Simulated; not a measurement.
## Molecular dynamics of WH3Cl4F (part 1 of 5)

WH3Cl4F, computed with RKS PBE/def2-SVP.

It belongs to a series of runs on one base structure; here: dynamics from the highest image of the converged band. Figures and captions count atoms from 1; the log counts them from 0 in places.

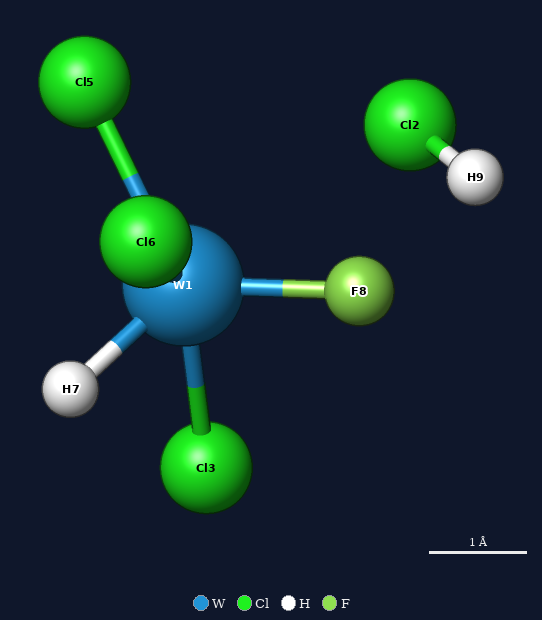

**Figure 1.** The structure as given in the input (ball-and-stick view, seen at a tilt; atoms are numbered from 1 in the order of the input). Sticks mark near contacts. Bond lengths as drawn: Cl–H 1.30 Å, Cl–W 2.31 to 2.35 Å, F–W 1.87 Å and H–W 1.68 to 1.69 Å.

**Input file**
```yaml
crystal:
  periodic: [false, false, false]
  atoms:
    - { symbol: W, position_ang: [0.141523, -0.450227, -0.273977] }
    - { symbol: Cl, position_ang: [0.654613, 0.343622, 3.260575] }
    - { symbol: Cl, position_ang: [1.946715, 0.906697, -0.751639] }
    - { symbol: H, position_ang: [-0.199874, 1.097076, 0.318519] }
    - { symbol: Cl, position_ang: [-2.091006, -0.193725, 0.415503] }
    - { symbol: Cl, position_ang: [-0.788946, -2.405294, -1.198577] }
    - { symbol: H, position_ang: [0.169928, -0.280502, -1.948852] }
    - { symbol: F, position_ang: [1.265449, -1.53439, 0.754967] }
    - { symbol: H, position_ang: [1.347798, -0.717956, 2.977383] }
basis:
  gaussian: { orbitals: def2-SVP }
hamiltonian:
  xc: pbe
md:
  timestep: 0.5
  n_steps: 200
  ensemble: nve
  temperature: 300.0
  initial_velocities: maxwell_boltzmann
  seed: 8913
```

Run as:
```bash
dft run input.yaml --threads 4 --pin off --max-ram 5120MiB --backend cpu --events-out ev --progress --plain --runs-dir out
```

**The program's output**
```
Engine: dft, x86_64-unknown-linux-gnu
Functional definition: PBE
  parameter kappa = 0.804
  parameter beta = 0.06672455060314922
  exchange = pbe_x(kappa = kappa, mu = beta*pi^2/3)
  correlation = pbe_c(beta = beta)
1409 factors; their error is unknown
mean field evaluation 1: about -54643.0190 eV, gradient 3.8e1 eV
mean field evaluation 2: about -54594.0835 eV, gradient 1.7e2 eV
mean field evaluation 4: about -54645.7846 eV, gradient 8.7e0 eV
mean field evaluation 8: about -54645.9752 eV, gradient 2.4e-1 eV
mean field evaluation 16: about -54645.8861 eV, gradient 2.8e-3 eV
mean field -54645.88605346 eV, -2008.1992721528 hartree, gradient 1.4e-5 eV, S^2 0.000000; 0 other end points of the search recorded, 0 dependent functions left out
the calculation of the forces begins
reference -54645.88611930 eV, -2008.1992745724 hartree; 47, 47 occupied and 86, 86 virtual orbitals, 1409 factors
md step     0: t =     0.00 fs  T =   300.0 K  F+E_penalty+E_count = -54645.88605346 eV  E_kin = 0.271446 eV  conserved = -54645.61460746 eV  (32 SCF iters)
these checks for a lower state are left out or cut short: starts, cluster_reference, orbital_swaps, neighbouring_geometries, increment
1409 factors; their error is unknown
mean field -54645.88236794 eV, -2008.1991367123 hartree, gradient 1.8e-5 eV, S^2 0.000000; 0 other end points of the search recorded, 0 dependent functions left out
the calculation of the forces begins
reference -54645.88243381 eV, -2008.1991391330 hartree; 47, 47 occupied and 86, 86 virtual orbitals, 1409 factors
md step     1: t =     0.50 fs  T =   296.0 K  F+E_penalty+E_count = -54645.88236794 eV  E_kin = 0.267794 eV  conserved = -54645.61457378 eV  (34 SCF iters)
[... from here on the SCF iterations and repeated set-up lines of each step are left out, up to the last step ...]
md step     2: t =     1.00 fs  T =   284.6 K  F+E_penalty+E_count = -54645.87199773 eV  E_kin = 0.257555 eV  conserved = -54645.61444292 eV  (34 SCF iters)
md step     3: t =     1.50 fs  T =   268.4 K  F+E_penalty+E_count = -54645.85705207 eV  E_kin = 0.242810 eV  conserved = -54645.61424177 eV  (34 SCF iters)
md step     4: t =     2.00 fs  T =   250.5 K  F+E_penalty+E_count = -54645.84071476 eV  E_kin = 0.226691 eV  conserved = -54645.61402359 eV  (34 SCF iters)
md step     5: t =     2.50 fs  T =   234.9 K  F+E_penalty+E_count = -54645.82641278 eV  E_kin = 0.212561 eV  conserved = -54645.61385160 eV  (34 SCF iters)
md step     6: t =     3.00 fs  T =   224.4 K  F+E_penalty+E_count = -54645.81684649 eV  E_kin = 0.203072 eV  conserved = -54645.61377399 eV  (33 SCF iters)
md step     7: t =     3.50 fs  T =   220.4 K  F+E_penalty+E_count = -54645.81325583 eV  E_kin = 0.199451 eV  conserved = -54645.61380457 eV  (34 SCF iters)
md step     8: t =     4.00 fs  T =   222.5 K  F+E_penalty+E_count = -54645.81520694 eV  E_kin = 0.201287 eV  conserved = -54645.61392031 eV  (33 SCF iters)
md step     9: t =     4.50 fs  T =   228.6 K  F+E_penalty+E_count = -54645.82093441 eV  E_kin = 0.206859 eV  conserved = -54645.61407587 eV  (34 SCF iters)
md step    10: t =     5.00 fs  T =   236.3 K  F+E_penalty+E_count = -54645.82803032 eV  E_kin = 0.213807 eV  conserved = -54645.61422372 eV  (33 SCF iters)
md step    11: t =     5.50 fs  T =   243.0 K  F+E_penalty+E_count = -54645.83417797 eV  E_kin = 0.219849 eV  conserved = -54645.61432941 eV  (34 SCF iters)
md step    12: t =     6.00 fs  T =   246.8 K  F+E_penalty+E_count = -54645.83769456 eV  E_kin = 0.223317 eV  conserved = -54645.61437718 eV  (34 SCF iters)
md step    13: t =     6.50 fs  T =   246.9 K  F+E_penalty+E_count = -54645.83778656 eV  E_kin = 0.223418 eV  conserved = -54645.61436863 eV  (34 SCF iters)
md step    14: t =     7.00 fs  T =   243.4 K  F+E_penalty+E_count = -54645.83453609 eV  E_kin = 0.220219 eV  conserved = -54645.61431711 eV  (34 SCF iters)
md step    15: t =     7.50 fs  T =   237.0 K  F+E_penalty+E_count = -54645.82869873 eV  E_kin = 0.214457 eV  conserved = -54645.61424169 eV  (34 SCF iters)
md step    16: t =     8.00 fs  T =   229.0 K  F+E_penalty+E_count = -54645.82140477 eV  E_kin = 0.207242 eV  conserved = -54645.61416278 eV  (34 SCF iters)
md step    17: t =     8.50 fs  T =   220.8 K  F+E_penalty+E_count = -54645.81384177 eV  E_kin = 0.199744 eV  conserved = -54645.61409782 eV  (34 SCF iters)
md step    18: t =     9.00 fs  T =   213.2 K  F+E_penalty+E_count = -54645.80697994 eV  E_kin = 0.192921 eV  conserved = -54645.61405893 eV  (33 SCF iters)
md step    19: t =     9.50 fs  T =   207.0 K  F+E_penalty+E_count = -54645.80138182 eV  E_kin = 0.187331 eV  conserved = -54645.61405121 eV  (34 SCF iters)
md step    20: t =    10.00 fs  T =   202.3 K  F+E_penalty+E_count = -54645.79712610 eV  E_kin = 0.183054 eV  conserved = -54645.61407167 eV  (34 SCF iters)
md step    21: t =    10.50 fs  T =   198.7 K  F+E_penalty+E_count = -54645.79386293 eV  E_kin = 0.179755 eV  conserved = -54645.61410824 eV  (35 SCF iters)
md step    22: t =    11.00 fs  T =   195.5 K  F+E_penalty+E_count = -54645.79100528 eV  E_kin = 0.176863 eV  conserved = -54645.61414212 eV  (35 SCF iters)
md step    23: t =    11.50 fs  T =   192.2 K  F+E_penalty+E_count = -54645.78802601 eV  E_kin = 0.173874 eV  conserved = -54645.61415161 eV  (35 SCF iters)
md step    24: t =    12.00 fs  T =   188.6 K  F+E_penalty+E_count = -54645.78478989 eV  E_kin = 0.170669 eV  conserved = -54645.61412059 eV  (35 SCF iters)
md step    25: t =    12.50 fs  T =   185.4 K  F+E_penalty+E_count = -54645.78179379 eV  E_kin = 0.167746 eV  conserved = -54645.61404764 eV  (33 SCF iters)
md step    26: t =    13.00 fs  T =   183.7 K  F+E_penalty+E_count = -54645.78017056 eV  E_kin = 0.166217 eV  conserved = -54645.61395357 eV  (34 SCF iters)
md step    27: t =    13.50 fs  T =   185.1 K  F+E_penalty+E_count = -54645.78135846 eV  E_kin = 0.167480 eV  conserved = -54645.61387816 eV  (34 SCF iters)
md step    28: t =    14.00 fs  T =   190.8 K  F+E_penalty+E_count = -54645.78648856 eV  E_kin = 0.172623 eV  conserved = -54645.61386544 eV  (34 SCF iters)
md step    29: t =    14.50 fs  T =   200.9 K  F+E_penalty+E_count = -54645.79572381 eV  E_kin = 0.181783 eV  conserved = -54645.61394076 eV  (34 SCF iters)
md step    30: t =    15.00 fs  T =   214.2 K  F+E_penalty+E_count = -54645.80788517 eV  E_kin = 0.193790 eV  conserved = -54645.61409485 eV  (34 SCF iters)
md step    31: t =    15.50 fs  T =   228.0 K  F+E_penalty+E_count = -54645.82060000 eV  E_kin = 0.206315 eV  conserved = -54645.61428516 eV  (34 SCF iters)
md step    32: t =    16.00 fs  T =   239.3 K  F+E_penalty+E_count = -54645.83095058 eV  E_kin = 0.216496 eV  conserved = -54645.61445428 eV  (34 SCF iters)
md step    33: t =    16.50 fs  T =   245.1 K  F+E_penalty+E_count = -54645.83635152 eV  E_kin = 0.221799 eV  conserved = -54645.61455276 eV  (34 SCF iters)
md step    34: t =    17.00 fs  T =   244.0 K  F+E_penalty+E_count = -54645.83531050 eV  E_kin = 0.220755 eV  conserved = -54645.61455552 eV  (34 SCF iters)
md step    35: t =    17.50 fs  T =   235.8 K  F+E_penalty+E_count = -54645.82782883 eV  E_kin = 0.213365 eV  conserved = -54645.61446425 eV  (34 SCF iters)
md step    36: t =    18.00 fs  T =   222.2 K  F+E_penalty+E_count = -54645.81538293 eV  E_kin = 0.201081 eV  conserved = -54645.61430209 eV  (34 SCF iters)
md step    37: t =    18.50 fs  T =   206.1 K  F+E_penalty+E_count = -54645.80056075 eV  E_kin = 0.186455 eV  conserved = -54645.61410607 eV  (34 SCF iters)
md step    38: t =    19.00 fs  T =   190.7 K  F+E_penalty+E_count = -54645.78648024 eV  E_kin = 0.172562 eV  conserved = -54645.61391778 eV  (33 SCF iters)
md step    39: t =    19.50 fs  T =   179.4 K  F+E_penalty+E_count = -54645.77612833 eV  E_kin = 0.162352 eV  conserved = -54645.61377669 eV  (34 SCF iters)
md step    40: t =    20.00 fs  T =   174.7 K  F+E_penalty+E_count = -54645.77174138 eV  E_kin = 0.158029 eV  conserved = -54645.61371191 eV  (34 SCF iters)
md step    41: t =    20.50 fs  T =   177.5 K  F+E_penalty+E_count = -54645.77434395 eV  E_kin = 0.160607 eV  conserved = -54645.61373715 eV  (34 SCF iters)
md step    42: t =    21.00 fs  T =   187.5 K  F+E_penalty+E_count = -54645.78353472 eV  E_kin = 0.169687 eV  conserved = -54645.61384746 eV  (34 SCF iters)
md step    43: t =    21.50 fs  T =   202.9 K  F+E_penalty+E_count = -54645.79756912 eV  E_kin = 0.183550 eV  conserved = -54645.61401942 eV  (34 SCF iters)
md step    44: t =    22.00 fs  T =   220.5 K  F+E_penalty+E_count = -54645.81372988 eV  E_kin = 0.199514 eV  conserved = -54645.61421547 eV  (34 SCF iters)
md step    45: t =    22.50 fs  T =   237.1 K  F+E_penalty+E_count = -54645.82891728 eV  E_kin = 0.214525 eV  conserved = -54645.61439178 eV  (34 SCF iters)
md step    46: t =    23.00 fs  T =   249.6 K  F+E_penalty+E_count = -54645.84034208 eV  E_kin = 0.225835 eV  conserved = -54645.61450677 eV  (34 SCF iters)
md step    47: t =    23.50 fs  T =   256.0 K  F+E_penalty+E_count = -54645.84617779 eV  E_kin = 0.231646 eV  conserved = -54645.61453149 eV  (34 SCF iters)
md step    48: t =    24.00 fs  T =   255.9 K  F+E_penalty+E_count = -54645.84600801 eV  E_kin = 0.231548 eV  conserved = -54645.61445973 eV  (34 SCF iters)
md step    49: t =    24.50 fs  T =   250.4 K  F+E_penalty+E_count = -54645.84091520 eV  E_kin = 0.226601 eV  conserved = -54645.61431397 eV  (34 SCF iters)
md step    50: t =    25.00 fs  T =   242.0 K  F+E_penalty+E_count = -54645.83312464 eV  E_kin = 0.218982 eV  conserved = -54645.61414225 eV  (34 SCF iters)
md step    51: t =    25.50 fs  T =   233.5 K  F+E_penalty+E_count = -54645.82526471 eV  E_kin = 0.211263 eV  conserved = -54645.61400163 eV  (34 SCF iters)
md step    52: t =    26.00 fs  T =   227.2 K  F+E_penalty+E_count = -54645.81949558 eV  E_kin = 0.205561 eV  conserved = -54645.61393431 eV  (34 SCF iters)
md step    53: t =    26.50 fs  T =   224.3 K  F+E_penalty+E_count = -54645.81686586 eV  E_kin = 0.202917 eV  conserved = -54645.61394892 eV  (34 SCF iters)
md step    54: t =    27.00 fs  T =   224.5 K  F+E_penalty+E_count = -54645.81717404 eV  E_kin = 0.203155 eV  conserved = -54645.61401927 eV  (34 SCF iters)
md step    55: t =    27.50 fs  T =   226.8 K  F+E_penalty+E_count = -54645.81935381 eV  E_kin = 0.205252 eV  conserved = -54645.61410151 eV  (34 SCF iters)
md step    56: t =    28.00 fs  T =   229.9 K  F+E_penalty+E_count = -54645.82213620 eV  E_kin = 0.207980 eV  conserved = -54645.61415654 eV  (34 SCF iters)
md step    57: t =    28.50 fs  T =   232.6 K  F+E_penalty+E_count = -54645.82464952 eV  E_kin = 0.210484 eV  conserved = -54645.61416568 eV  (34 SCF iters)
md step    58: t =    29.00 fs  T =   234.9 K  F+E_penalty+E_count = -54645.82671953 eV  E_kin = 0.212587 eV  conserved = -54645.61413278 eV  (33 SCF iters)
md step    59: t =    29.50 fs  T =   237.3 K  F+E_penalty+E_count = -54645.82882625 eV  E_kin = 0.214749 eV  conserved = -54645.61407694 eV  (34 SCF iters)
md step    60: t =    30.00 fs  T =   240.7 K  F+E_penalty+E_count = -54645.83182005 eV  E_kin = 0.217798 eV  conserved = -54645.61402220 eV  (34 SCF iters)
md step    61: t =    30.50 fs  T =   246.0 K  F+E_penalty+E_count = -54645.83654990 eV  E_kin = 0.222560 eV  conserved = -54645.61398950 eV  (34 SCF iters)
md step    62: t =    31.00 fs  T =   253.7 K  F+E_penalty+E_count = -54645.84353016 eV  E_kin = 0.229537 eV  conserved = -54645.61399270 eV  (34 SCF iters)
md step    63: t =    31.50 fs  T =   263.8 K  F+E_penalty+E_count = -54645.85271780 eV  E_kin = 0.238681 eV  conserved = -54645.61403681 eV  (34 SCF iters)
md step    64: t =    32.00 fs  T =   275.5 K  F+E_penalty+E_count = -54645.86342876 eV  E_kin = 0.249311 eV  conserved = -54645.61411815 eV  (34 SCF iters)
md step    65: t =    32.50 fs  T =   287.5 K  F+E_penalty+E_count = -54645.87439474 eV  E_kin = 0.260170 eV  conserved = -54645.61422482 eV  (34 SCF iters)
md step    66: t =    33.00 fs  T =   298.0 K  F+E_penalty+E_count = -54645.88395219 eV  E_kin = 0.269614 eV  conserved = -54645.61433812 eV  (34 SCF iters)
md step    67: t =    33.50 fs  T =   304.9 K  F+E_penalty+E_count = -54645.89034562 eV  E_kin = 0.275913 eV  conserved = -54645.61443286 eV  (34 SCF iters)
md step    68: t =    34.00 fs  T =   306.8 K  F+E_penalty+E_count = -54645.89212232 eV  E_kin = 0.277640 eV  conserved = -54645.61448242 eV  (34 SCF iters)
md step    69: t =    34.50 fs  T =   302.9 K  F+E_penalty+E_count = -54645.88855654 eV  E_kin = 0.274093 eV  conserved = -54645.61446305 eV  (34 SCF iters)
md step    70: t =    35.00 fs  T =   293.6 K  F+E_penalty+E_count = -54645.88001364 eV  E_kin = 0.265650 eV  conserved = -54645.61436326 eV  (34 SCF iters)
md step    71: t =    35.50 fs  T =   280.6 K  F+E_penalty+E_count = -54645.86811534 eV  E_kin = 0.253923 eV  conserved = -54645.61419252 eV  (34 SCF iters)
md step    72: t =    36.00 fs  T =   267.0 K  F+E_penalty+E_count = -54645.85556859 eV  E_kin = 0.241581 eV  conserved = -54645.61398756 eV  (34 SCF iters)
md step    73: t =    36.50 fs  T =   256.2 K  F+E_penalty+E_count = -54645.84558423 eV  E_kin = 0.231778 eV  conserved = -54645.61380663 eV  (34 SCF iters)
md step    74: t =    37.00 fs  T =   251.2 K  F+E_penalty+E_count = -54645.84097837 eV  E_kin = 0.227268 eV  conserved = -54645.61371021 eV  (34 SCF iters)
md step    75: t =    37.50 fs  T =   253.7 K  F+E_penalty+E_count = -54645.84324689 eV  E_kin = 0.229511 eV  conserved = -54645.61373554 eV  (34 SCF iters)
md step    76: t =    38.00 fs  T =   263.2 K  F+E_penalty+E_count = -54645.85200193 eV  E_kin = 0.238125 eV  conserved = -54645.61387733 eV  (34 SCF iters)
md step    77: t =    38.50 fs  T =   277.4 K  F+E_penalty+E_count = -54645.86505204 eV  E_kin = 0.250963 eV  conserved = -54645.61408875 eV  (34 SCF iters)
md step    78: t =    39.00 fs  T =   292.7 K  F+E_penalty+E_count = -54645.87911063 eV  E_kin = 0.264808 eV  conserved = -54645.61430243 eV  (33 SCF iters)
md step    79: t =    39.50 fs  T =   305.4 K  F+E_penalty+E_count = -54645.89082192 eV  E_kin = 0.276363 eV  conserved = -54645.61445916 eV  (34 SCF iters)
md step    80: t =    40.00 fs  T =   312.9 K  F+E_penalty+E_count = -54645.89768375 eV  E_kin = 0.283158 eV  conserved = -54645.61452608 eV  (35 SCF iters)
md step    81: t =    40.50 fs  T =   314.0 K  F+E_penalty+E_count = -54645.89857462 eV  E_kin = 0.284073 eV  conserved = -54645.61450130 eV  (35 SCF iters)
md step    82: t =    41.00 fs  T =   308.8 K  F+E_penalty+E_count = -54645.89381066 eV  E_kin = 0.279406 eV  conserved = -54645.61440515 eV  (35 SCF iters)
md step    83: t =    41.50 fs  T =   299.0 K  F+E_penalty+E_count = -54645.88484595 eV  E_kin = 0.270577 eV  conserved = -54645.61426893 eV  (35 SCF iters)
md step    84: t =    42.00 fs  T =   287.0 K  F+E_penalty+E_count = -54645.87379235 eV  E_kin = 0.259668 eV  conserved = -54645.61412445 eV  (35 SCF iters)
md step    85: t =    42.50 fs  T =   275.1 K  F+E_penalty+E_count = -54645.86291821 eV  E_kin = 0.248920 eV  conserved = -54645.61399799 eV  (35 SCF iters)
md step    86: t =    43.00 fs  T =   265.6 K  F+E_penalty+E_count = -54645.85422411 eV  E_kin = 0.240316 eV  conserved = -54645.61390827 eV  (35 SCF iters)
md step    87: t =    43.50 fs  T =   260.0 K  F+E_penalty+E_count = -54645.84913849 eV  E_kin = 0.235273 eV  conserved = -54645.61386565 eV  (34 SCF iters)
md step    88: t =    44.00 fs  T =   259.1 K  F+E_penalty+E_count = -54645.84834621 eV  E_kin = 0.234474 eV  conserved = -54645.61387233 eV  (34 SCF iters)
md step    89: t =    44.50 fs  T =   262.8 K  F+E_penalty+E_count = -54645.85175094 eV  E_kin = 0.237828 eV  conserved = -54645.61392280 eV  (34 SCF iters)
md step    90: t =    45.00 fs  T =   270.3 K  F+E_penalty+E_count = -54645.85857039 eV  E_kin = 0.244568 eV  conserved = -54645.61400257 eV  (34 SCF iters)
md step    91: t =    45.50 fs  T =   280.1 K  F+E_penalty+E_count = -54645.86756688 eV  E_kin = 0.253476 eV  conserved = -54645.61409052 eV  (34 SCF iters)
md step    92: t =    46.00 fs  T =   290.9 K  F+E_penalty+E_count = -54645.87738915 eV  E_kin = 0.263228 eV  conserved = -54645.61416128 eV  (34 SCF iters)
md step    93: t =    46.50 fs  T =   301.5 K  F+E_penalty+E_count = -54645.88697016 eV  E_kin = 0.272778 eV  conserved = -54645.61419224 eV  (34 SCF iters)
md step    94: t =    47.00 fs  T =   311.3 K  F+E_penalty+E_count = -54645.89586887 eV  E_kin = 0.281695 eV  conserved = -54645.61417387 eV  (33 SCF iters)
md step    95: t =    47.50 fs  T =   320.8 K  F+E_penalty+E_count = -54645.90440546 eV  E_kin = 0.290288 eV  conserved = -54645.61411758 eV  (36 SCF iters)
md step    96: t =    48.00 fs  T =   330.9 K  F+E_penalty+E_count = -54645.91347022 eV  E_kin = 0.299413 eV  conserved = -54645.61405684 eV  (36 SCF iters)
md step    97: t =    48.50 fs  T =   342.6 K  F+E_penalty+E_count = -54645.92400626 eV  E_kin = 0.309972 eV  conserved = -54645.61403424 eV  (36 SCF iters)
md step    98: t =    49.00 fs  T =   356.2 K  F+E_penalty+E_count = -54645.93636109 eV  E_kin = 0.322281 eV  conserved = -54645.61408017 eV  (33 SCF iters)
md step    99: t =    49.50 fs  T =   370.9 K  F+E_penalty+E_count = -54645.94983407 eV  E_kin = 0.335641 eV  conserved = -54645.61419334 eV  (35 SCF iters)
md step   100: t =    50.00 fs  T =   385.0 K  F+E_penalty+E_count = -54645.96270247 eV  E_kin = 0.348365 eV  conserved = -54645.61433793 eV  (35 SCF iters)
md step   101: t =    50.50 fs  T =   396.0 K  F+E_penalty+E_count = -54645.97276571 eV  E_kin = 0.358306 eV  conserved = -54645.61445948 eV  (35 SCF iters)
md step   102: t =    51.00 fs  T =   401.9 K  F+E_penalty+E_count = -54645.97816881 eV  E_kin = 0.363658 eV  conserved = -54645.61451094 eV  (35 SCF iters)
md step   103: t =    51.50 fs  T =   401.9 K  F+E_penalty+E_count = -54645.97812883 eV  E_kin = 0.363658 eV  conserved = -54645.61447057 eV  (35 SCF iters)
md step   104: t =    52.00 fs  T =   396.7 K  F+E_penalty+E_count = -54645.97327730 eV  E_kin = 0.358929 eV  conserved = -54645.61434793 eV  (35 SCF iters)
md step   105: t =    52.50 fs  T =   388.3 K  F+E_penalty+E_count = -54645.96552598 eV  E_kin = 0.351349 eV  conserved = -54645.61417656 eV  (34 SCF iters)
md step   106: t =    53.00 fs  T =   379.7 K  F+E_penalty+E_count = -54645.95755446 eV  E_kin = 0.343553 eV  conserved = -54645.61400136 eV  (34 SCF iters)
md step   107: t =    53.50 fs  T =   373.8 K  F+E_penalty+E_count = -54645.95211442 eV  E_kin = 0.338249 eV  conserved = -54645.61386512 eV  (34 SCF iters)
md step   108: t =    54.00 fs  T =   373.1 K  F+E_penalty+E_count = -54645.95135873 eV  E_kin = 0.337561 eV  conserved = -54645.61379811 eV  (34 SCF iters)
md step   109: t =    54.50 fs  T =   378.6 K  F+E_penalty+E_count = -54645.95635855 eV  E_kin = 0.342545 eV  conserved = -54645.61381316 eV  (34 SCF iters)
md step   110: t =    55.00 fs  T =   390.1 K  F+E_penalty+E_count = -54645.96689429 eV  E_kin = 0.352990 eV  conserved = -54645.61390433 eV  (34 SCF iters)
md step   111: t =    55.50 fs  T =   406.1 K  F+E_penalty+E_count = -54645.98153382 eV  E_kin = 0.367482 eV  conserved = -54645.61405176 eV  (34 SCF iters)
```

The PBE/def2-SVP dynamics run behind this (9 atoms in its input) took 4.4 min of wall time on 4 threads of Intel Xeon Platinum 8581C (Emerald Rapids), with a peak memory of 0.23 GiB. The host was shared, and the program was a development build.
